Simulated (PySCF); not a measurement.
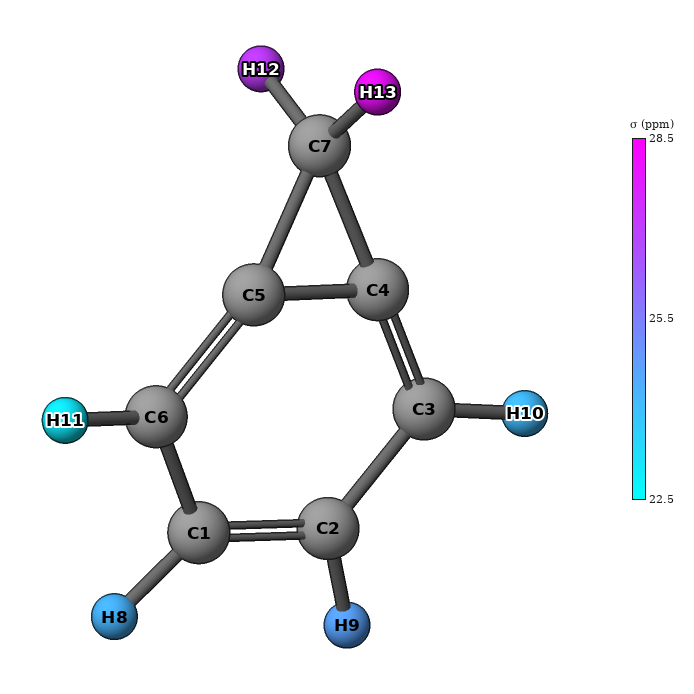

Atoms are coloured by their isotropic NMR shieldings (H only, the others grey). Geometry: a frame of a GFN2-xTB molecular-dynamics simulation, not a minimum. Level of theory: GIAO PBE0/pcSseg-1 NMR shielding, non-relativistic, gas phase (PySCF 2.14.0).

**Which H atom is the most shielded (lowest chemical shift)?**

H13 (28.07 ppm).

**Which H atom is the least shielded (highest chemical shift)?**

H11 (22.94 ppm).

**How wide is the range of H shifts?**

5.13 ppm.

List the isotropic NMR shieldings of the H atoms.

```csv
atom,σ (ppm)
H8,24.22
H9,24.62
H10,24.06
H11,22.94
H12,27.06
H13,28.07
```

Cost: the PBE0/pcSseg-1 NMR shielding run behind this (13 atoms in its input) took 37 s on one thread (processor not recorded).
